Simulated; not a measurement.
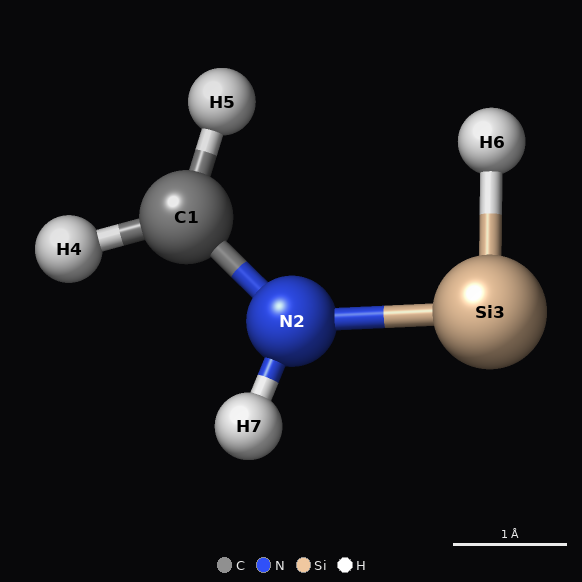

Orthographic view with a scale bar. State: neutral, doublet. The computed structure is the end point of a PBE0-D4/def2-TZVP optimisation. No frequency run is at hand to confirm it as a minimum.

Give an XYZ file in the frame of the picture: x to the right, y up, z towards the viewer, origin at the mean of the atomic positions.

```xyz
7
CH4NSi
C   -0.88   0.32  -0.16
N    0.06  -0.61   0.11
Si   1.81  -0.53   0.30
H   -1.92   0.03  -0.23
H   -0.56   1.34  -0.29
H    1.83   0.99   0.05
H   -0.33  -1.54   0.22
```

Timing: the PBE0-D4/def2-TZVP run behind this (7 atoms in its input) took 24 s of wall time on 2 threads of Arm Neoverse V1. The host was shared, and the program was a development build.
